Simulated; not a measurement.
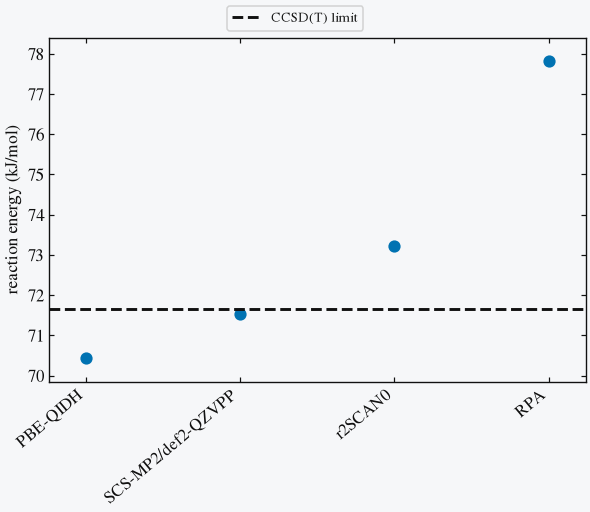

Electronic reaction energy of C₃H₉BO (CBOCC) + HI (I) → CH₄BI (CBI) + C₂H₆O (CCO) (SMILES in brackets) at several levels (functionals in def2-TZVPP unless a basis is named), isolated molecules at PBE0-D4 triple-zeta geometries, minima by their frequencies, no zero-point or thermal terms. The line is frozen-core CCSD(T) at the basis limit (MP2 extrapolated from triple and quadruple zeta, plus CCSD(T) less MP2 in a smaller set). PBE-QIDH and RPA hold a correlation term that converges slowly with the basis, so part of the distance to the limit is basis error. No dispersion term is added to PBE-QIDH. The distance of SCS-MP2/def2-QZVPP to the limit includes basis error. Core potentials past Kr. The limit lies 5.1 kJ/mol from CCSD(T)/def2-TZVPP, so the line itself is uncertain by a part of that.

**What range do the values span, the line included?**

From 70.4 kJ/mol (PBE-QIDH) to 77.8 kJ/mol (RPA).

**Give the values.**

| level | kJ/mol | less CCSD(T) limit |
| --- | --- | --- |
| PBE-QIDH | 70.4 | −1.2 |
| SCS-MP2/def2-QZVPP | 71.5 | −0.1 |
| r2SCAN0 | 73.2 | 1.6 |
| RPA | 77.8 | 6.2 |
| CCSD(T) limit | 71.7 | 0.0 |

Known limits of this run: outer-core shells are correlated without core-valence functions, which makes the correlated values less sure; spin-orbit coupling is left out, and with I it can shift these values; one conformer of each flexible molecule.
